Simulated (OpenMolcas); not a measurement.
**AlBNH4F (SMILES [NH2][AlH][BH]F), step by step**

Aim: a series of 10 runs (HF/ANO-RCC-MB, CASSCF(4,4)/ANO-RCC-VDZ, CASPT2[IPEA 0.1](4,4)/ANO-RCC-VDZ, MC-PDFT[ftBLYP](4,4)/ANO-RCC-VDZ, DMRG(4,4)/ANO-RCC-VDZ, RASPT2(4,4)/ANO-RCC-VDZ, CASPT2(4,4)/ANO-RCC-VDZ, PC-NEVPT2(4,4)/ANO-RCC-VDZ) of AlBNH4F. 

Program for the calculation: OpenMolcas 26.06.

1 further run of the same task is left out (it didn't finish).

**1. The molecule**

AlBNH4F: 8 atoms, total charge 0, spin state singlet. SMILES: `[NH2][AlH][BH]F`. Geometry: relaxed at PBE0-D4/def2-TZVP. This is one conformer, not always the lowest.

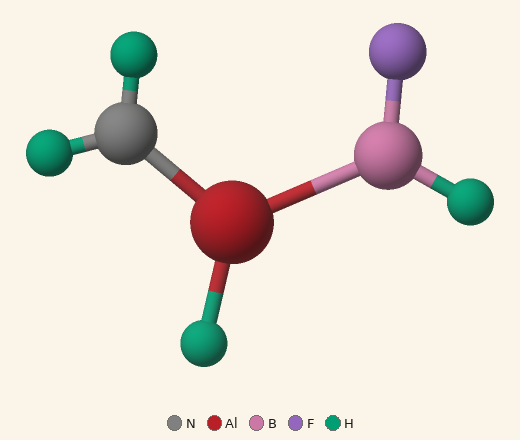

The structure, seen from a chosen angle (nitrogen grey, aluminium red, boron pink, fluorine purple, hydrogen teal).

**2. A single-point energy at HF/ANO-RCC-MB (DKH2) (run 1)**

Contents of mol.xyz:

```xyz
8

N     -1.034900     1.238000     0.178100
Al     0.358400     0.247200     0.637000
B      0.824000    -1.438600    -0.645900
F      0.022100    -1.693000    -1.675500
H     -1.365500     2.050100     0.674400
H     -1.614500     1.063500    -0.627700
H      1.149400     0.679500     1.946200
H      1.753200    -2.203800    -0.542400
```

Contents of step1.inp:

```
>>> EXPORT MOLCAS_PRINT=2

&GATEWAY
  Coord=mol.xyz
  Basis=ANO-RCC-MB
  Group=NoSym

&SEWARD

&SCF
  PrOrbitals=1
```

Started as:

```bash
export MOLCAS_MEM=1860
pymolcas step1.inp > step1.log
```

Output, cut to the lines that bear on the results:

```text
--- Start Module: gateway ---
[...]
--- Stop Module: gateway /rc=_RC_ALL_IS_WELL_ ---
--- Start Module: seward ---
[...]
      Basis functions           28
--- Stop Module: seward /rc=_RC_ALL_IS_WELL_ ---
[...]
--- Start Module: scf ---
[...]
       Convergence after  10 Iterations
[...]
::    Total SCF energy                               -423.2677024711
[...]
      Total spin, S                                     0.0000000000
[...]
      Total electronic charge=   38.000000
      Total            charge=   -0.000000
[...]
      Dipole Moment (debye):
      Origin of the operator (angstrom)=    0.0612   -0.2985   -0.2373
                   X= -6.4365E-01               Y=  1.2150E+00               Z=  5.2147E-01           Total=  1.4705E+00
      Quadrupole Moment (debye*angstrom):
[...]
--- Stop Module: scf /rc=_RC_ALL_IS_WELL_ ---
[...]
```

It took 4.2 s on 1 thread of Intel Xeon Platinum 8259CL at 2.50GHz (Skylake/Cascade Lake), shared host; peak memory 0.41 GiB.

**3. The vertical excitations at CASSCF(4,4)/ANO-RCC-VDZ (DKH2, RICD fitting, 6 states averaged) (run 2)**

mol.xyz is that of step 2.

Contents of step2.input:

```
* AlBFH4N CASSCF

&GATEWAY
  Coord=mol.xyz
  Basis=ANO-RCC-MB
  Group=NoSym

&SEWARD

&RASSCF
  FileOrb=$CurrDir/step1.ScfOrb
  Alter=1
  1 13 19
  Spin=1
  Nactel=4 0 0
  Inactive=17
  Ras2=4
  CIRoot=6 6 1
  OrbListing=Nothing
>>> COPY $Project.RunFile RUNFIL1
>>> COPY $Project.RasOrb INPORB

&GATEWAY
  Coord=mol.xyz
  Basis=ANO-RCC-VDZ
  Group=NoSym
  RICD

&SEWARD
>>> COPY $Project.RunFile RUNFIL2

&EXPBAS

&RASSCF
  FileOrb=$Project.ExpOrb
  Spin=1
  Nactel=4 0 0
  Inactive=17
  Ras2=4
  CIRoot=6 6 1
  OrbListing=Nothing
```

Started as:

```bash
export MOLCAS_MEM=1860
pymolcas step2.input > step2.log
```

Output, cut to the lines that bear on the results:

```text
--- Start Module: gateway ---
[...]
--- Stop Module: gateway /rc=_RC_ALL_IS_WELL_ ---
[...]
      Basis functions           28
[...]
      Number of active orbitals                  4
[...]
      Spin quantum number                      0.0
[...]
      Active orbitals                            4
[...]
      Number of CSFs                            20
[...]
      Number of root(s) required                 6
[...]
      Convergence after152 iterations
[...]
      printout of CI-coefficients larger than  0.05 for root  1
      energy=    -423.269847
      conf/sym  1111     Coeff  Weight
             1  2200  -0.94979 0.90210
             2  2ud0  -0.12685 0.01609
             3  2u0d   0.07352 0.00541
             4  u2d0   0.22217 0.04936
             5  u20d  -0.10456 0.01093
             6  2020   0.06039 0.00365
[...]
      Natural orbitals and occupation numbers for root  1
      sym 1:   1.954563   1.993735   0.048194   0.003509
      Natural orbitals and occupation numbers for root  2
      sym 1:   1.959178   0.976129   1.026475   0.038218
      Natural orbitals and occupation numbers for root  3
      sym 1:   1.595102   1.990913   0.412278   0.001707
[...]
::    RASSCF root number  1 Total energy:   -423.26984746
::    RASSCF root number  2 Total energy:   -423.09934812
[...]
      Basis functions           48
[...]
--- Start Module: expbas ---
[...]
      Convergence after 42 iterations
[...]
      Natural orbitals and occupation numbers for root  3
      sym 1:   0.571799   1.987592   1.431159   0.009451
      Natural orbitals and occupation numbers for root  4
      sym 1:   1.035412   1.961350   0.040212   0.963026
      Natural orbitals and occupation numbers for root  5
      sym 1:   1.717847   1.135470   0.283155   0.863529
      Natural orbitals and occupation numbers for root  6
      sym 1:   1.000730   0.999383   1.998332   0.001555
      ************************************************************************************************************************
      *                                                    Final results                                                     *
[...]
::    RASSCF root number  3 Total energy:   -423.21044365
::    RASSCF root number  4 Total energy:   -423.19330108
::    RASSCF root number  5 Total energy:   -423.11041668
::    RASSCF root number  6 Total energy:   -423.08095878
[...]
      Total electronic charge=   38.000000
      Total            charge=   -0.000000
[...]
```

Run time: 32 s. Hardware: 1 thread of Intel Xeon Platinum 8259CL at 2.50GHz (Skylake/Cascade Lake), shared host; peak memory 0.41 GiB.

The roots found:

| excited state | energy (eV) |
| --- | --- |
| 1 | 5.088 |
| 2 | 5.224 |
| 3 | 5.690 |
| 4 | 7.945 |
| 5 | 8.747 |

Run 3 isn't shown in full; the table further down has it.

**4. The excited states at MC-PDFT[ftBLYP](4,4)/ANO-RCC-VDZ (DKH2, RICD fitting, 6 states averaged) (run 4)**

mol.xyz is that of step 3.

Contents of step4.input:

```
&GATEWAY
 Coord=mol.xyz
 Basis=ANO-RCC-VDZ
 Group=NoSym
 RICD

&SEWARD

&RASSCF
 FileOrb=$CurrDir/step2.RasOrb
 Spin=1
 Nactel=4 0 0
 Inactive=17
 Ras2=4
 CIRoot=6 6 1
 OrbListing=Nothing

&MCPDFT
 KSDFT=FT:BLYP
```

Started as:

```bash
export MOLCAS_MEM=1860
pymolcas step4.input > step4.log
```

Output:

```text
--- Start Module: gateway ---

                                              &GATEWAY

                       available to each process: 1.9 GB of memory, 1 thread

++    Symmetry information:
      ---------------------

                    Character Table for C1

                             E
                    a        1  x, y, xy, Rz, z, xz, Ry, yz, Rx, I
--

++    Basis set information:
      ----------------------

      Basis set label: N.ANO-RCC...3S2P.

      Electronic valence basis set:
      ------------------
      Associated Effective Charge   7.000000 au
      Associated Actual Charge      7.000000 au
      Nuclear Model: Point charge

      Shell  nPrim  nBasis  Cartesian Spherical Contaminant
         s      14       3        X
         p       9       2        X

      Basis set label: AL.ANO-RCC...4S3P.

      Electronic valence basis set:
      ------------------
      Associated Effective Charge  13.000000 au
      Associated Actual Charge     13.000000 au
      Nuclear Model: Point charge

      Shell  nPrim  nBasis  Cartesian Spherical Contaminant
         s      17       4        X
         p      12       3        X

      Basis set label: B.ANO-RCC...3S2P.

      Electronic valence basis set:
      ------------------
      Associated Effective Charge   5.000000 au
      Associated Actual Charge      5.000000 au
      Nuclear Model: Point charge

      Shell  nPrim  nBasis  Cartesian Spherical Contaminant
         s      14       3        X
         p       9       2        X

      Basis set label: F.ANO-RCC...3S2P.

      Electronic valence basis set:
      ------------------
      Associated Effective Charge   9.000000 au
      Associated Actual Charge      9.000000 au
      Nuclear Model: Point charge

      Shell  nPrim  nBasis  Cartesian Spherical Contaminant
         s      14       3        X
         p       9       2        X

      Basis set label: H.ANO-RCC...2S.

      Electronic valence basis set:
      ------------------
      Associated Effective Charge   1.000000 au
      Associated Actual Charge      1.000000 au
      Nuclear Model: Point charge

      Shell  nPrim  nBasis  Cartesian Spherical Contaminant
         s       8       2        X
--

++    Molecular structure info:
      -------------------------

                    ************************************************
                    **** Cartesian Coordinates / bohr, angstrom ****
                    ************************************************

     Center  Label                x              y              z                     x              y              z
        1      N1              -1.955678       2.339481       0.336560             -1.034900       1.238000       0.178100
        2      AL2              0.677278       0.467140       1.203756              0.358400       0.247200       0.637000
        3      B3               1.557134      -2.718560      -1.220574              0.824000      -1.438600      -0.645900
[... 4 lines of this table left out ...]
        8      H8               3.313068      -4.164578      -1.024987              1.753200      -2.203800      -0.542400

                    ***************************************
                    *    InterNuclear Distances / bohr    *
                    ***************************************

               1 N1            2 AL2           3 B3            4 F4            5 H5            6 H6
    1 N1       0.000000
    2 AL2      3.345167        0.000000
    3 B3       6.352031        4.098806        0.000000
    4 F4       6.851096        5.739646        2.512582        0.000000
    5 H5       1.903956        4.714357        8.173613        8.753790        0.000000
    6 H6       1.904503        4.689471        6.602455        6.373348        3.122823        0.000000
    7 H7       5.414409        3.003755        6.355555        8.454549        5.922036        7.173884
    8 H8       8.480347        5.776461        2.283096        4.027174       10.229435        8.868420

               7 H7            8 H8
    7 H7       0.000000
    8 H8       7.287369        0.000000

                    *******************************************
                    *    InterNuclear Distances / angstrom    *
                    *******************************************

               1 N1            2 AL2           3 B3            4 F4            5 H5            6 H6
    1 N1       0.000000
    2 AL2      1.770186        0.000000
    3 B3       3.361350        2.168995        0.000000
    4 F4       3.625444        3.037290        1.329601        0.000000
    5 H5       1.007530        2.494730        4.325290        4.632306        0.000000
    6 H6       1.007819        2.481561        3.493869        3.372631        1.652527        0.000000
    7 H7       2.865182        1.589518        3.363215        4.473955        3.133806        3.796256
    8 H8       4.487606        3.056772        1.208162        2.131089        5.413184        4.692966

               7 H7            8 H8
    7 H7       0.000000
    8 H8       3.856310        0.000000

                    **************************************
                    *    Valence Bond Angles / degree    *
                    **************************************
                          Atom centers                 Phi
                      5 H5       1 N1       6 H6       110.16
                      4 F4       3 B3       8 H8       114.14
--

            Nuclear Potential Energy            128.70178039 au

--- Stop Module: gateway /rc=_RC_ALL_IS_WELL_ ---

--- Start Module: seward ---

                                              &SEWARD

[... 96 lines left out ...]
      weights                                0.167 0.167 0.167 0.167 0.167 0.167
[... 36 lines left out ...]
      Convergence after  4 iterations
[... 10 lines left out ...]
      printout of CI-coefficients larger than  0.05 for root  1
[... 1 line left out ...]
      conf/sym  1111     Coeff  Weight
[... 6 lines left out ...]
      energy=    -423.215431
[... 5 lines left out ...]
      printout of CI-coefficients larger than  0.05 for root  3
[... 1 line left out ...]
      conf/sym  1111     Coeff  Weight
[... 8 lines left out ...]
      energy=    -423.193301
[... 6 lines left out ...]
      printout of CI-coefficients larger than  0.05 for root  5
[... 1 line left out ...]
      conf/sym  1111     Coeff  Weight
[... 7 lines left out ...]
      energy=    -423.080959
[... 4 lines left out ...]
      Natural orbitals and occupation numbers for root  1
[... 5 lines left out ...]
      Natural orbitals and occupation numbers for root  3
[... 5 lines left out ...]
      Natural orbitals and occupation numbers for root  5
[... 6 lines left out ...]
      *                                                    Final results                                                     *
[... 6 lines left out ...]
      RASSCF energy for state  6                   -423.08095869
[... 12 lines left out ...]
::    RASSCF root number  1 Total energy:   -423.40240446
[... 1 line left out ...]
::    RASSCF root number  3 Total energy:   -423.21044458
[... 1 line left out ...]
::    RASSCF root number  5 Total energy:   -423.11041624
[... 1 line left out ...]
      Von Neumann Entropy (Root   1) =  0.06328
[... 82 lines left out ...]
      Von Neumann Entropy (Root   2) =  1.11682
[... 80 lines left out ...]
      Von Neumann Entropy (Root   3) =  0.90738
[... 82 lines left out ...]
      Von Neumann Entropy (Root   4) =  1.14033
[... 82 lines left out ...]
      Von Neumann Entropy (Root   5) =  1.57458
[... 80 lines left out ...]
      Von Neumann Entropy (Root   6) =  1.00921
[... 83 lines left out ...]
      Natural orbitals for root   1 are written to the RASORB.1 file
[... 1 line left out ...]
      Natural orbitals for root   3 are written to the RASORB.3 file
[... 1 line left out ...]
      Natural orbitals for root   5 are written to the RASORB.5 file
[... 1 line left out ...]
      Spin density orbitals for root   1 are written to the SPDORB.1 file
[... 1 line left out ...]
      Spin density orbitals for root   3 are written to the SPDORB.3 file
[... 1 line left out ...]
      Spin density orbitals for root   5 are written to the SPDORB.5 file
[... 14 lines left out ...]
 ###    WARNING: Deprecation warning: KSDF should be replaced                ###
[... 75 lines left out ...]
++    MC-PDFT RESULTS, STATE 0001
[... 31 lines left out ...]
++    MC-PDFT RESULTS, STATE 0002
[... 31 lines left out ...]
++    MC-PDFT RESULTS, STATE 0003
[... 17 lines left out ...]
      Exchange energy scaling factor                                          1.000000
      Correlation energy scaling factor                                       1.000000

      Integrated alpha exchange energy                                      -23.734542
      Integrated beta  exchange energy                                      -16.693911
      Integrated  correlation   energy                                       -1.341316

      Nuclear Repulsion energy                                            128.70178039
      CASSCF contribution energy                                         -383.02962023
      On-top energy                                                       -41.76976969

      Total MCPDFT energy for state   3                                  -424.79938992
--

++    MC-PDFT RESULTS, STATE 0004
      ---------------------------

      MCSCF reference energy                                             -423.19330126

      Integrated total density:                                                 38.000
      Integrated alpha density before functional transformation:                19.000
      Integrated  beta density before functional transformation:                19.000
      Integrated alpha density  after functional transformation:                21.887
      Integrated  beta density  after functional transformation:                16.113
      Integrated alpha tau     before functional transformation:                 0.000
      Integrated  beta tau     before functional transformation:                 0.000
      Integrated alpha tau      after functional transformation:                 0.000
      Integrated  beta tau      after functional transformation:                 0.000
      NOTE:
      Densities after transformation are intermediate quantities
      and should not be interpreted as real spin densities

      Exchange energy scaling factor                                          1.000000
      Correlation energy scaling factor                                       1.000000

      Integrated alpha exchange energy                                      -23.648523
      Integrated beta  exchange energy                                      -16.643103
      Integrated  correlation   energy                                       -1.331170

      Nuclear Repulsion energy                                            128.70178039
      CASSCF contribution energy                                         -383.11843244
      On-top energy                                                       -41.62279590

      Total MCPDFT energy for state   4                                  -424.74122834
--

++    MC-PDFT RESULTS, STATE 0005
      ---------------------------

      MCSCF reference energy                                             -423.11041624

      Integrated total density:                                                 38.000
      Integrated alpha density before functional transformation:                19.000
      Integrated  beta density before functional transformation:                19.000
      Integrated alpha density  after functional transformation:                22.232
      Integrated  beta density  after functional transformation:                15.768
      Integrated alpha tau     before functional transformation:                 0.000
      Integrated  beta tau     before functional transformation:                 0.000
      Integrated alpha tau      after functional transformation:                 0.000
      Integrated  beta tau      after functional transformation:                 0.000
      NOTE:
      Densities after transformation are intermediate quantities
      and should not be interpreted as real spin densities

      Exchange energy scaling factor                                          1.000000
      Correlation energy scaling factor                                       1.000000

      Integrated alpha exchange energy                                      -23.688440
      Integrated beta  exchange energy                                      -16.509434
      Integrated  correlation   energy                                       -1.320853

      Nuclear Repulsion energy                                            128.70178039
      CASSCF contribution energy                                         -383.17394814
      On-top energy                                                       -41.51872689

      Total MCPDFT energy for state   5                                  -424.69267503
--

++    MC-PDFT RESULTS, STATE 0006
      ---------------------------

      MCSCF reference energy                                             -423.08095869

      Integrated total density:                                                 38.000
      Integrated alpha density before functional transformation:                19.000
      Integrated  beta density before functional transformation:                19.000
      Integrated alpha density  after functional transformation:                21.832
      Integrated  beta density  after functional transformation:                16.168
      Integrated alpha tau     before functional transformation:                 0.000
      Integrated  beta tau     before functional transformation:                 0.000
      Integrated alpha tau      after functional transformation:                 0.000
      Integrated  beta tau      after functional transformation:                 0.000
      NOTE:
      Densities after transformation are intermediate quantities
      and should not be interpreted as real spin densities

      Exchange energy scaling factor                                          1.000000
      Correlation energy scaling factor                                       1.000000

      Integrated alpha exchange energy                                      -23.684086
      Integrated beta  exchange energy                                      -16.611140
      Integrated  correlation   energy                                       -1.334786

      Nuclear Repulsion energy                                            128.70178039
      CASSCF contribution energy                                         -383.05836037
      On-top energy                                                       -41.63001272

      Total MCPDFT energy for state   6                                  -424.68837310
--

::    MCPDFT root number  1 Total energy:   -424.97543925
::    MCPDFT root number  2 Total energy:   -424.82827399
::    MCPDFT root number  3 Total energy:   -424.79938992
::    MCPDFT root number  4 Total energy:   -424.74122834
::    MCPDFT root number  5 Total energy:   -424.69267503
::    MCPDFT root number  6 Total energy:   -424.68837310

--- Stop Module: mcpdft /rc=_RC_ALL_IS_WELL_ ---
--- Module mcpdft spent 4 seconds ---

.##################.
.# Happy landing! #.
.##################.

    Timing: Wall=9.48 User=8.50 System=0.87
```

Wall time 9.9 s (1 thread of Intel Xeon Platinum 8259CL at 2.50GHz (Skylake/Cascade Lake), shared host); peak memory 0.085 GiB.

The roots found:

| excited state | energy (eV) |
| --- | --- |
| 1 | 4.005 |
| 2 | 4.791 |
| 3 | 6.373 |
| 4 | 7.694 |
| 5 | 7.811 |

Runs 5 to 9 aren't shown in full; the table further down has their settings and results.

(Part 1 of 2 ends here.)
